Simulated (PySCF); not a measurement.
**C7H8F2 (SMILES C=C(C)[C@]1(CF)C=C1F): density, localisation and related maps**

Input file:

```
{"job": {"kind": "nmr", "xc": "PBE0", "basis": "pcSseg-1"}, "charge": 0, "multiplicity": 1}
C      1.228635    -1.452975    -0.305958
C      0.815363    -0.265195     0.115704
C      1.779131     0.847073     0.406992
C     -0.618814     0.071224     0.342542
C     -1.628997    -1.014818    -0.011657
F     -2.906079    -0.556535     0.193710
C     -1.082032     1.529246     0.213214
C     -0.991295     1.047235     1.411005
F     -1.097206     1.208438     2.711520
H      2.276000    -1.652790    -0.453182
H      0.561216    -2.267912    -0.518403
H      1.700834     1.158301     1.448228
H      1.554354     1.713267    -0.214504
H      2.799646     0.530778     0.213430
H     -1.507207    -1.901557     0.619670
H     -1.558817    -1.289098    -1.069689
H     -1.331730     2.307350    -0.463071
```

Run with:

```sh
OMP_NUM_THREADS=1 python probes_run.py task.json out
```

Geometry: GFN2-xTB.

The calculation used PBE0/pcSseg-1, SCF density, gas phase, non-relativistic (PySCF).

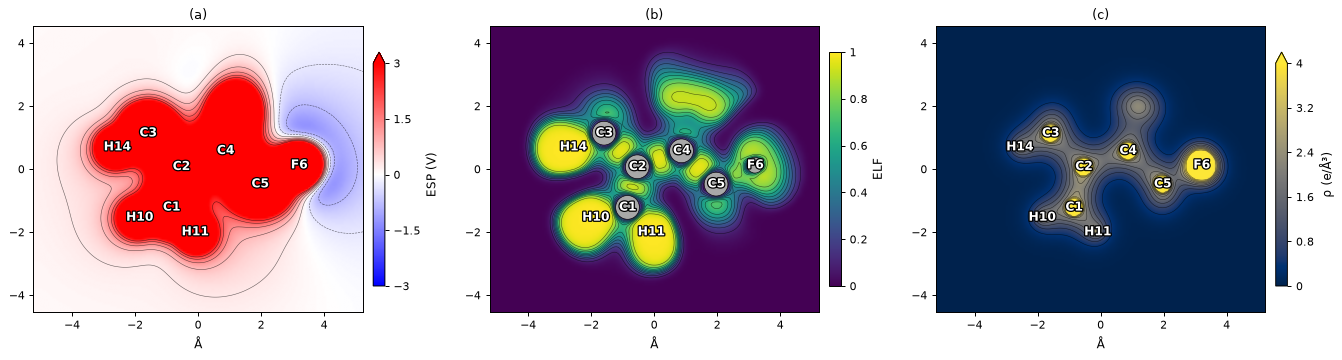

Figure 1. (a) molecular electrostatic potential; (b) ELF; (c) electron density on the plane of atoms C2, C1 and H10. Grey discs cover the atomic cores in the ELF map.

Read the bonding off the picture.

The plane passes through C, F and H nuclei.
C–H (1.08 Å): the density is about 2 e/Å³ at the midpoint; the ELF climbs to about 1 towards the hydrogen, as it does in any bond to H; a covalent bond by its length.
C–F (1.37 Å): ρ at the midpoint is about 2.1 e/Å³, with its minimum of 1.7 e/Å³ about 0.5 Å from C; the ELF peaks at about 0.85 between the atoms (a polar covalent bond).
C–C (1.49 Å): the density is about 1.8 e/Å³ at the midpoint; the ELF peaks at about 0.95 between the atoms (localised, covalent bonding).
The ELF also peaks beside F6, away from the bonds: lone-pair regions.
In this plane, outside the dense part of the molecule, the potential is most negative (−1.3 V) near F6.

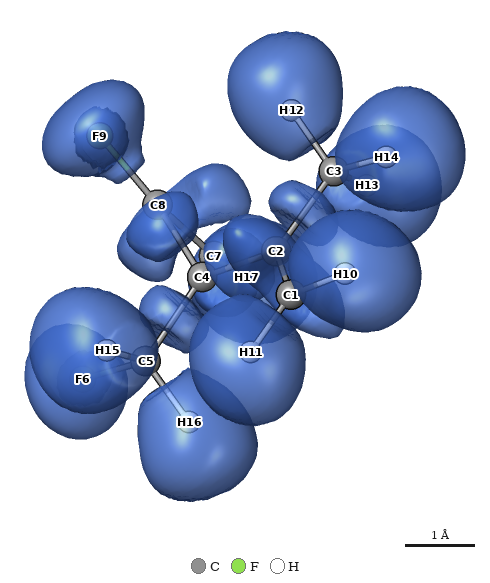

Figure 2. Isosurface of the ELF at 0.75 (blue), seen at an oblique angle. Core shells and regions of very low density are left out.

Where are the electrons localised?

At this value the surface marks out seven regions between bonded C–C atoms (shared pairs), eight regions around hydrogen nuclei and two regions on F in which the atom's valence shell and bonds are merged. Along the contacts the grid gives the following. C–C (1.29 Å): the ELF peaks at about 0.85 between the atoms; a short, multiple covalent bond. C–F (1.31 Å): the ELF peaks at about 0.85 between the atoms; a shared but strongly polarised pair.

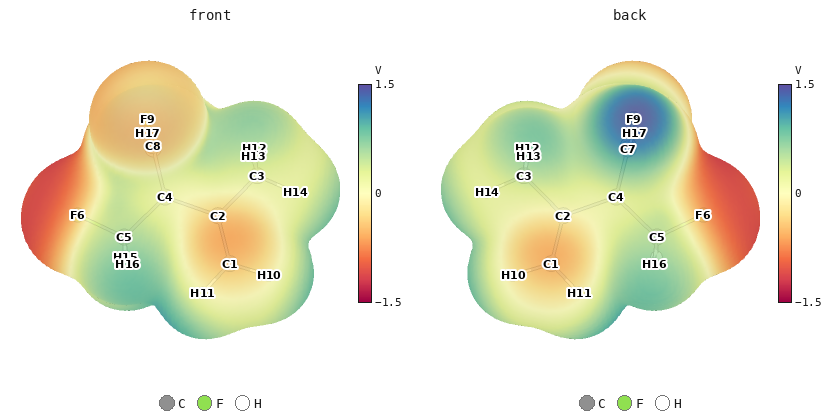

Figure 3. The electrostatic potential painted on the density surface at 0.002 e/bohr³, seen from the front and from behind; red is negative and blue positive.

Where is the surface potential most negative and most positive?

The most negative region (about −1.1 V, or −25 kcal/mol for a unit charge) lies over F6, the most positive (about +1.4 V, or +32 kcal/mol for a unit charge) over H17.

What dipole moment does the calculation give?

Its dipole moment is 1.98 D.

Cost: the PBE0/pcSseg-1 NMR shielding run behind this (17 atoms in its input) took 42 s of wall time on one thread of Arm Neoverse V1, with a peak memory of 0.85 GiB. The host was shared, so the time is rough.
